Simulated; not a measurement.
## Density-of-states calculation of GdRh (part 1 of 2)

GdRh (Pm-3m, 2 atoms in the cell), computed with DFT PBE+U by linear response, scalar-relativistic, plane waves, PAW, spin-polarised.

It belongs to a series of runs on one base structure; here: U by self-consistent. Figures and captions count atoms from 1; the log counts them from 0 in places.

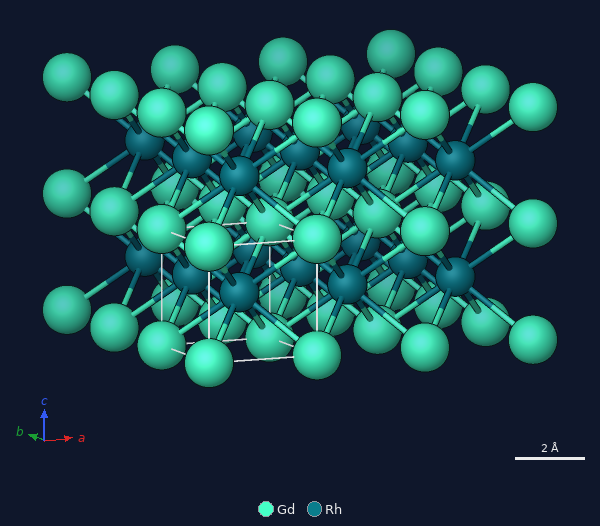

*The input geometry (ball-and-stick view of the cell of the calculation, repeated 3 × 3 × 2, seen slightly off an axis). An atom can appear more than once, as a periodic image.*

Input
```yaml
crystal:
  lattice:
    - [3.4350017551, 0.0, 0.0]
    - [0.0, 3.4350017551, 0.0]
    - [0.0, 0.0, 3.4350017551]
  atoms:
    - { symbol: Gd, position: [0.0, 0.0, 0.0], spin: 7.0 }
    - { symbol: Rh, position: [0.5, 0.5, 0.5] }
basis:
  ecutwfc: 420
  ecutrho_ratio: 4
kpoints:
  mp_grid: { grid: [8, 8, 8] }
hamiltonian:
  xc: pbe
  hubbard:
    sites: [{ species: Gd, l: f, u_eff: self-consistent, starting_u: 6.0 }]
    lr: { qmesh: [2, 2, 2], max_cycles: 8 }
scf:
  occupations: { method: gaussian, width: 0.05 }
output:
  forces: true
  stress: true
  eigenvalues: true
  populations: true
  hubbard: { sites: [{ species: Gd, l: f }] }
  dos: { projected: true, de: 0.02 }
  write_density: true
  write_potential: true
  elf: true
  volumetric_format: npy
magnetization:
  spin_polarized: true
checkpoint:
  read: start.run
  write: ck
  compress: false
  write_wavefunctions: false
  write_every: 100000
```

Run as:
```bash
dft run input.yaml --threads 4 --pin off --max-ram 6144MiB --backend cpu --events-out ev --progress --plain --runs-dir out
```

What the program printed
```
Warning: output.stress: scf.convergence.dr2_threshold = 1e-7 eV (the SCF's general default) is looser than the 2e-10 eV advised for a printed stress (1e-10 eV for each atom of the cell: 2). What an SCF threshold leaves in a stress goes as its square root, and in the free energy as the threshold itself, and one threshold admits the most on a small cell: of the crystals measured, under no hybrid functional and no lock of the moments, on runs that ended without the residual-converged pass, on stresses that held no estimate of that error, the worst erred by over 100 MPa in a component at 1e-7 eV an atom and by under 5 at 1e-10. Set scf.convergence.dr2_threshold to 2e-10 eV or tighter. The threshold is an SCF's pass mark: one that does not reach it within its budget of iterations ends unconverged, or closes short of it on a stop that the run arms, and scf.convergence.dr2_threshold's page says what that costs each kind of run
Warning: checkpoint.read: the saved state's DFT+U term is not this run's: `term`: saved at its own U and V, current at U and V computed by this input's settings. As far as this difference goes, the run starts from the state. It converges under its own deck, and can end on the saved state's solution where another lies lower in energy: compare its result with that of a run that reads no state
Gd: projections on atomic orbitals take those of the free atom [Kr 4d10] 4f7 5s2 5p6 5d1 6s2, of charge +0.00 (hamiltonian.pseudopotentials.projection_atoms); the dataset's partial waves leave at most 2.5e-4 of an orbital's norm unspanned inside its sphere
Rh: projections on atomic orbitals take those of the free atom [Ar 3d10] 4s2 4p6 4d8 5s1, of charge +0.00 (hamiltonian.pseudopotentials.projection_atoms); the dataset's partial waves leave at most 8.9e-6 of an orbital's norm unspanned inside its sphere
Engine: dft, aarch64-unknown-linux-gnu
Pseudopotentials: kind: paw
Pseudopotential: Gd, paw, valence charge 18, recommended cutoff 420 eV (normal), Gd.paw
Pseudopotential: Rh, paw, valence charge 17, recommended cutoff 420 eV (normal), Rh.paw
Functional definition: PBE
  parameter kappa = 0.804
  parameter beta = 0.06672455060314922
  exchange = pbe_x(kappa = kappa, mu = beta*pi^2/3)
  correlation = pbe_c(beta = beta)
davidson cushion auto → off  (block headroom 5 ≥ Hubbard manifold empty extent 4; pin scf.eigensolver.cushion to override)
LR-U cycle 1: input U_eff = [6.000] eV
Crystal: 2 atoms, lattice volume = 40.530 Å³
Basis set: ecut = 420 eV, 751 PW (Γ), exchange–correlation on 48×48×48 points (8 copies of the dense FFT grid, shifted against one another)
Bands: 26, of which v1, the nominal top of the filled ones, is band 18 counted from 1 (17 counted from 0)
Symmetry: 48 space group operations
Space group: Pm-3m (ITA 221), of the structure as read, at distance tolerance 3.4e-5 Å
Magnetic group: BNS 221.92 (UNI 1594), of the structure as read, at distance tolerance 3.4e-5 Å
k-points: 35 of 512
Non-local potential: Gd, projectors of the file, l = 0: 3, l = 1: 2, l = 2: 2, l = 3: 3
Non-local potential: Rh, projectors of the file, l = 0: 3, l = 1: 2, l = 2: 2, l = 3: 1
PAW form: soft (Blöchl's): semilocal exchange-correlation on the pseudo side does not see the compensation charge
PAW one-centre angular grid: Gd, 590 points (default); XC on 64 Gauss nodes
PAW one-centre angular grid: Rh, 590 points (default); XC on 64 Gauss nodes
Initial density: read from a saved state, or passed on in memory by an earlier SCF of this step, an earlier step, the calling program or the single point that the run made first
Starting moments: Σ|m| = 7 μB on 1 of 2 sites; this step starts from the density that it was given
Initial wavefunctions: pseudopotential atomic-orbital guess
Functional: x = pbe(κ = 0.804, μ = 0.2195149727645171), c = pbe(β = 0.06672455060314922)
iter 1 solved again at ethr=1.40e-5 eV; its pass at ethr=1.00e-1 eV (dr2=4.91e-3 eV) is discarded
SCF iter   1: F=—  HF=-15736.397242 eV  |F-HF|=—  |Δ(HF+E_count)|=         —  Δρ=1.77e-5 (↑1.77e-5 ↓1.09e-5)  dr2=9.42e-8  dr2_m=6.76e-8  M=7.285 μB ∫|m|=7.372 μB  β_m=0.30  ethr=1.40e-5  ⟨swp⟩=6.1  Hψ=13087  notcnv=0
eigensolver tolerance schedule: the retry pair's looser diagonalisation over-reported the residual by 52191.31 of it (diagonalisation noise at an unbounded share of the residual, at the tolerance the schedule requests for it); recorded, not acted on — ethr = c·dr2/N_el stays at c = 1.0e-1
preconditioner: auto → Kerker (q_TF=auto, 2.662 Å⁻¹)  [metal: Δε(μ)=0.036 eV  Ē_g=11.780 eV  σ=0.050 eV  W_gap=0.35  n_scr=18 (ndim 8)  ℏωp=29.2 eV  f_vac=0.000  D(μ)=2.03/eV (n_scr^D=18)]
spin=Collinear: Kerker preconditioning applied to the charge; magnetization (m = ρ↑ − ρ↓) channel mixes plain (no charge-response kernel on spin).
iter 2 solved again at ethr=1.43e-11 eV; its pass at ethr=2.69e-10 eV (dr2=5.00e-9 eV) is discarded
SCF iter   2: F=—  HF=-15736.397245 eV  |F-HF|=—  |Δ(HF+E_count)|=   2.86e-6  Δρ=1.26e-5 (↑1.26e-5 ↓1.06e-5)  dr2=4.99e-9  dr2_m=4.80e-8  M=7.285 μB ∫|m|=7.372 μB  β_m=0.38  ethr=1.43e-11  ⟨swp⟩=2.4  Hψ=9694  notcnv=0
SCF iter   3: F=—  HF=-15736.397245 eV  |F-HF|=—  |Δ(HF+E_count)|=   1.19e-8  Δρ=1.08e-5 (↑1.08e-5 ↓9.00e-6)  dr2=2.36e-9  dr2_m=3.57e-8  M=7.285 μB ∫|m|=7.372 μB  β_m=0.69  ethr=1.43e-11  ⟨swp⟩=3.4  Hψ=3680  notcnv=0
SCF iter   4: F=—  HF=-15736.397245 eV  |F-HF|=—  |Δ(HF+E_count)|=   3.78e-8  Δρ=5.37e-6 (↑5.37e-6 ↓3.26e-6)  dr2=7.40e-9  dr2_m=6.35e-9  M=7.284 μB ∫|m|=7.372 μB  β_m=0.77  ethr=6.73e-12  ⟨swp⟩=4.2  Hψ=4922  notcnv=0
SCF iter   5: F=—  HF=-15736.397245 eV  |F-HF|=—  |Δ(HF+E_count)|=   6.45e-9  Δρ=2.59e-6 (↑2.59e-6 ↓1.68e-6)  dr2=4.92e-9  dr2_m=7.81e-10  M=7.284 μB ∫|m|=7.372 μB  β_m=0.88  ethr=6.73e-12  ⟨swp⟩=3.6  Hψ=3866  notcnv=0
SCF iter   6: F=—  HF=-15736.397245 eV  |F-HF|=—  |Δ(HF+E_count)|=  5.31e-10  Δρ=2.05e-6 (↑2.05e-6 ↓8.41e-7)  dr2=4.04e-9  dr2_m=3.05e-10  M=7.284 μB ∫|m|=7.372 μB  β_m=0.94  ethr=6.73e-12  ⟨swp⟩=2.5  Hψ=3463  notcnv=0
SCF iter   7: F=—  HF=-15736.397245 eV  |F-HF|=—  |Δ(HF+E_count)|=  7.20e-10  Δρ=1.08e-6 (↑1.08e-6 ↓4.70e-7)  dr2=1.07e-9  dr2_m=8.00e-11  M=7.284 μB ∫|m|=7.372 μB  β_m=0.86  ethr=6.73e-12  ⟨swp⟩=2.7  Hψ=3133  notcnv=0
SCF iter   8: F=—  HF=-15736.397245 eV  |F-HF|=—  |Δ(HF+E_count)|=  3.24e-10  Δρ=4.08e-7 (↑4.08e-7 ↓2.57e-7)  dr2=1.82e-10  dr2_m=1.26e-11  M=7.284 μB ∫|m|=7.372 μB  β_m=0.93  ethr=3.05e-12  ⟨swp⟩=3.8  Hψ=3699  notcnv=0
SCF iter   9: F=—  HF=-15736.397245 eV  |F-HF|=—  |Δ(HF+E_count)|=  7.28e-11  Δρ=1.51e-7 (↑1.51e-7 ↓4.79e-8)  dr2=1.60e-11  dr2_m=1.96e-12  M=7.284 μB ∫|m|=7.372 μB  β_m=0.87  ethr=1.00e-12  ⟨swp⟩=3.1  Hψ=3441  notcnv=0
SCF iter  10: F=-15736.397245 eV  HF=-15736.397245 eV  |F-HF|=1.82e-12  |Δ(HF+E_count)|=  5.46e-12  Δρ=2.71e-8 (↑2.71e-8 ↓1.29e-8)  dr2=4.80e-13  dr2_m=6.57e-14  M=7.284 μB ∫|m|=7.372 μB  ethr=1.00e-12  ⟨swp⟩=2.0  Hψ=3062  notcnv=0
SCF 1 converged in 10 iterations: F = -15736.397245 eV  dr2 = 4.80e-13
  greatest PAW one-centre occupation: 1.000 electrons in one spin orbital (limit 2), on the Rh atom at site 1 (counted from 0), in its partial waves of l = 0
NSCF: frozen V_eff on 35 k-points
NSCF: frozen V_eff on 150 k-points
DFPT response loops at q = (0, 0, -0.5) (fractional): preconditioner auto → Kerker (q_TF=auto, 2.662 Å⁻¹) (partly filled bands, converged f_vac=0.000); β = 1.00, the filter's whole step (`scf.mixing.beta` (0.30) is not read by the response loops under this deck's `scf.mixing.preconditioner`; to damp them name `kerker` or `kerker_dos`, under which they read `scf.mixing.beta`, and type it under 1.00, their step now; both keys bind the ground state too); Broyden in place of MSR1
NSCF: frozen V_eff on 150 k-points
DFPT response loops at q = (0, -0.5, -0.5) (fractional): mixed as the last ones told, above
NSCF: frozen V_eff on 35 k-points
DFPT response loops at q = (0, 0, 0) (fractional): mixed as the last ones told, above
NSCF: frozen V_eff on 70 k-points
DFPT response loops at q = (-0.5, -0.5, -0.5) (fractional): mixed as the last ones told, above
LR-U cycle 1: largest |computed − input| of the U and V asked for = 2.1295 eV
LR-U cycle 2: input U_eff = [3.870] eV
Initial density: handed on by an earlier stage of this run
Initial wavefunctions: pseudopotential atomic-orbital guess (no wavefunctions were taken with the density)
iter 1 solved again at ethr=4.37e-6 eV; its pass at ethr=1.00e-1 eV (dr2=1.53e-3 eV) is discarded
SCF iter   1: F=—  HF=-15736.442244 eV  |F-HF|=—  |Δ(HF+E_count)|=         —  Δρ=1.86e-3 (↑6.75e-4 ↓1.86e-3)  dr2=2.43e-3  dr2_m=3.56e-4  M=7.262 μB ∫|m|=7.345 μB  β_m=0.30  ethr=4.37e-6  ⟨swp⟩=7.2  Hψ=13798  notcnv=0
preconditioner: auto → Kerker (q_TF=auto, 2.662 Å⁻¹)  [metal: Δε(μ)=0.037 eV  Ē_g=11.061 eV  σ=0.050 eV  W_gap=0.39  n_scr=18 (ndim 8)  ℏωp=29.2 eV  f_vac=0.000  D(μ)=2.37/eV (n_scr^D=26)]
spin=Collinear: Kerker preconditioning applied to the charge; magnetization (m = ρ↑ − ρ↓) channel mixes plain (no charge-response kernel on spin).
SCF iter   2: F=—  HF=-15736.441949 eV  |F-HF|=—  |Δ(HF+E_count)|=   2.95e-4  Δρ=1.14e-3 (↑3.98e-4 ↓1.14e-3)  dr2=2.97e-4  dr2_m=2.06e-4  M=7.266 μB ∫|m|=7.346 μB  β_m=0.44  ethr=4.37e-6  ⟨swp⟩=2.5  Hψ=3608  notcnv=0
SCF iter   3: F=—  HF=-15736.441944 eV  |F-HF|=—  |Δ(HF+E_count)|=   4.38e-6  Δρ=5.66e-4 (↑1.76e-4 ↓5.66e-4)  dr2=1.07e-4  dr2_m=4.61e-5  M=7.265 μB ∫|m|=7.344 μB  β_m=0.61  ethr=8.48e-7  ⟨swp⟩=2.4  Hψ=3104  notcnv=0
iter 4 solved again at ethr=1.26e-8 eV; its pass at ethr=3.05e-7 eV (dr2=4.39e-6 eV) is discarded
SCF iter   4: F=—  HF=-15736.441924 eV  |F-HF|=—  |Δ(HF+E_count)|=   2.06e-5  Δρ=6.77e-5 (↑6.77e-5 ↓3.20e-5)  dr2=3.56e-6  dr2_m=3.17e-7  M=7.265 μB ∫|m|=7.343 μB  β_m=0.57  ethr=1.26e-8  ⟨swp⟩=3.8  Hψ=7266  notcnv=0
eigensolver tolerance schedule: the retry pair's looser diagonalisation over-reported the residual by 0.24 of it (diagonalisation noise at 0.25 of the residual, at the tolerance the schedule requests for it); recorded, not acted on — ethr = c·dr2/N_el stays at c = 1.0e-1
SCF iter   5: F=—  HF=-15736.441925 eV  |F-HF|=—  |Δ(HF+E_count)|=   1.22e-6  Δρ=3.63e-5 (↑3.63e-5 ↓3.00e-5)  dr2=1.16e-6  dr2_m=1.55e-7  M=7.265 μB ∫|m|=7.342 μB  β_m=0.79  ethr=1.02e-8  ⟨swp⟩=3.0  Hψ=3326  notcnv=0
SCF iter   6: F=—  HF=-15736.441926 eV  |F-HF|=—  |Δ(HF+E_count)|=   1.05e-6  Δρ=1.03e-5 (↑1.03e-5 ↓8.43e-6)  dr2=4.26e-8  dr2_m=2.30e-8  M=7.265 μB ∫|m|=7.342 μB  β_m=0.80  ethr=3.31e-9  ⟨swp⟩=3.5  Hψ=3837  notcnv=0
SCF iter   7: F=—  HF=-15736.441926 eV  |F-HF|=—  |Δ(HF+E_count)|=   5.78e-8  Δρ=6.03e-6 (↑6.03e-6 ↓4.56e-6)  dr2=7.98e-9  dr2_m=7.78e-9  M=7.265 μB ∫|m|=7.342 μB  β_m=0.90  ethr=1.22e-10  ⟨swp⟩=4.1  Hψ=4713  notcnv=0
SCF iter   8: F=—  HF=-15736.441926 eV  |F-HF|=—  |Δ(HF+E_count)|=   6.47e-9  Δρ=3.04e-6 (↑3.04e-6 ↓2.24e-6)  dr2=8.56e-10  dr2_m=2.36e-9  M=7.266 μB ∫|m|=7.342 μB  β_m=0.95  ethr=2.28e-11  ⟨swp⟩=3.5  Hψ=4118  notcnv=0
SCF iter   9: F=—  HF=-15736.441926 eV  |F-HF|=—  |Δ(HF+E_count)|=   2.64e-9  Δρ=1.09e-6 (↑1.09e-6 ↓9.60e-7)  dr2=4.71e-11  dr2_m=3.78e-10  M=7.266 μB ∫|m|=7.342 μB  β_m=0.97  ethr=2.45e-12  ⟨swp⟩=3.8  Hψ=4535  notcnv=0
SCF iter  10: F=—  HF=-15736.441926 eV  |F-HF|=—  |Δ(HF+E_count)|=  5.60e-10  Δρ=3.63e-7 (↑3.63e-7 ↓1.71e-7)  dr2=6.15e-11  dr2_m=1.67e-11  M=7.266 μB ∫|m|=7.342 μB  β_m=0.99  ethr=1.00e-12  ⟨swp⟩=3.3  Hψ=3762  notcnv=0
SCF iter  11: F=-15736.441926 eV  HF=-15736.441926 eV  |F-HF|=0.00e0  |Δ(HF+E_count)|=    0.00e0  Δρ=6.75e-8 (↑6.75e-8 ↓4.31e-8)  dr2=5.30e-12  dr2_m=2.66e-13  M=7.266 μB ∫|m|=7.342 μB  ethr=1.00e-12  ⟨swp⟩=2.0  Hψ=3062  notcnv=0
SCF 2 converged in 11 iterations: F = -15736.441926 eV  dr2 = 5.30e-12
NSCF: frozen V_eff on 35 k-points
NSCF: frozen V_eff on 150 k-points
DFPT response loops at q = (0, 0, -0.5) (fractional): mixed as the last ones told, above
NSCF: frozen V_eff on 150 k-points
DFPT response loops at q = (0, -0.5, -0.5) (fractional): mixed as the last ones told, above
NSCF: frozen V_eff on 35 k-points
DFPT response loops at q = (0, 0, 0) (fractional): mixed as the last ones told, above
NSCF: frozen V_eff on 70 k-points
DFPT response loops at q = (-0.5, -0.5, -0.5) (fractional): mixed as the last ones told, above
LR-U cycle 2: largest |computed − input| of the U and V asked for = 0.4726 eV
LR-U cycle 3: input U_eff = [4.343] eV
iter 1 solved again at ethr=1.87e-5 eV; its pass at ethr=1.00e-1 eV (dr2=6.56e-3 eV) is discarded
SCF iter   1: F=—  HF=-15736.430494 eV  |F-HF|=—  |Δ(HF+E_count)|=         —  Δρ=5.10e-4 (↑1.91e-4 ↓5.10e-4)  dr2=1.75e-4  dr2_m=2.80e-5  M=7.272 μB ∫|m|=7.349 μB  β_m=0.30  ethr=1.87e-5  ⟨swp⟩=6.0  Hψ=12895  notcnv=0
preconditioner: auto → Kerker (q_TF=auto, 2.662 Å⁻¹)  [metal: Δε(μ)=0.036 eV  Ē_g=11.221 eV  σ=0.050 eV  W_gap=0.36  n_scr=18 (ndim 8)  ℏωp=29.2 eV  f_vac=0.000  D(μ)=2.17/eV (n_scr^D=18)]
spin=Collinear: Kerker preconditioning applied to the charge; magnetization (m = ρ↑ − ρ↓) channel mixes plain (no charge-response kernel on spin).
SCF iter   2: F=—  HF=-15736.430475 eV  |F-HF|=—  |Δ(HF+E_count)|=   1.96e-5  Δρ=3.24e-4 (↑9.60e-5 ↓3.24e-4)  dr2=2.81e-5  dr2_m=1.51e-5  M=7.271 μB ∫|m|=7.349 μB  β_m=0.46  ethr=5.01e-7  ⟨swp⟩=2.7  Hψ=3161  notcnv=0
SCF iter   3: F=—  HF=-15736.430475 eV  |F-HF|=—  |Δ(HF+E_count)|=   2.23e-7  Δρ=1.42e-4 (↑6.05e-5 ↓1.42e-4)  dr2=7.05e-6  dr2_m=3.42e-6  M=7.271 μB ∫|m|=7.349 μB  β_m=0.59  ethr=8.04e-8  ⟨swp⟩=3.4  Hψ=3573  notcnv=0
iter 4 solved again at ethr=1.33e-9 eV; its pass at ethr=2.01e-8 eV (dr2=4.66e-7 eV) is discarded
SCF iter   4: F=—  HF=-15736.430473 eV  |F-HF|=—  |Δ(HF+E_count)|=   1.42e-6  Δρ=2.51e-5 (↑2.51e-5 ↓1.13e-5)  dr2=4.39e-7  dr2_m=6.13e-8  M=7.271 μB ∫|m|=7.350 μB  β_m=0.52  ethr=1.33e-9  ⟨swp⟩=3.4  Hψ=7061  notcnv=0
SCF iter   5: F=—  HF=-15736.430473 eV  |F-HF|=—  |Δ(HF+E_count)|=   7.53e-8  Δρ=1.05e-5 (↑1.05e-5 ↓9.45e-6)  dr2=1.53e-7  dr2_m=7.07e-9  M=7.271 μB ∫|m|=7.350 μB  β_m=0.76  ethr=1.25e-9  ⟨swp⟩=3.5  Hψ=3825  notcnv=0
SCF iter   6: F=—  HF=-15736.430473 eV  |F-HF|=—  |Δ(HF+E_count)|=   6.47e-8  Δρ=4.93e-6 (↑4.93e-6 ↓1.73e-6)  dr2=7.40e-9  dr2_m=1.91e-9  M=7.271 μB ∫|m|=7.350 μB  β_m=0.88  ethr=4.38e-10  ⟨swp⟩=4.0  Hψ=4286  notcnv=0
SCF iter   7: F=—  HF=-15736.430473 eV  |F-HF|=—  |Δ(HF+E_count)|=   1.00e-9  Δρ=8.92e-7 (↑8.92e-7 ↓7.31e-7)  dr2=4.04e-10  dr2_m=1.13e-10  M=7.271 μB ∫|m|=7.350 μB  β_m=0.90  ethr=2.11e-11  ⟨swp⟩=3.2  Hψ=3327  notcnv=0
SCF iter   8: F=—  HF=-15736.430473 eV  |F-HF|=—  |Δ(HF+E_count)|=  1.76e-10  Δρ=4.23e-7 (↑4.23e-7 ↓4.21e-7)  dr2=2.93e-11  dr2_m=5.67e-11  M=7.271 μB ∫|m|=7.350 μB  β_m=0.95  ethr=1.15e-12  ⟨swp⟩=4.1  Hψ=4280  notcnv=0
SCF iter   9: F=—  HF=-15736.430473 eV  |F-HF|=—  |Δ(HF+E_count)|=  7.64e-11  Δρ=3.46e-7 (↑3.46e-7 ↓1.45e-7)  dr2=2.21e-11  dr2_m=2.07e-11  M=7.271 μB ∫|m|=7.350 μB  β_m=0.98  ethr=1.00e-12  ⟨swp⟩=2.8  Hψ=3131  notcnv=0
SCF iter  10: F=-15736.430473 eV  HF=-15736.430473 eV  |F-HF|=3.64e-12  |Δ(HF+E_count)|=  1.09e-11  Δρ=9.08e-8 (↑7.43e-8 ↓9.08e-8)  dr2=1.57e-12  dr2_m=2.13e-12  M=7.271 μB ∫|m|=7.350 μB  ethr=1.00e-12  ⟨swp⟩=2.0  Hψ=3062  notcnv=0
SCF 3 converged in 10 iterations: F = -15736.430473 eV  dr2 = 1.57e-12
NSCF: frozen V_eff on 35 k-points
NSCF: frozen V_eff on 150 k-points
DFPT response loops at q = (0, 0, -0.5) (fractional): mixed as the last ones told, above
NSCF: frozen V_eff on 150 k-points
DFPT response loops at q = (0, -0.5, -0.5) (fractional): mixed as the last ones told, above
NSCF: frozen V_eff on 35 k-points
DFPT response loops at q = (0, 0, 0) (fractional): mixed as the last ones told, above
NSCF: frozen V_eff on 70 k-points
DFPT response loops at q = (-0.5, -0.5, -0.5) (fractional): mixed as the last ones told, above
LR-U cycle 3: largest |computed − input| of the U and V asked for = 0.1007 eV
LR-U cycle 4: input U_eff = [4.242] eV
iter 1 solved again at ethr=1.30e-5 eV; its pass at ethr=1.00e-1 eV (dr2=4.56e-3 eV) is discarded
```

Time and hardware: the run behind this (2 atoms in its input) took 1.7 min (wall time) on 4 threads of Arm Neoverse V2, with a peak memory of 0.61 GiB. The host was shared with other jobs. The program was a development build.
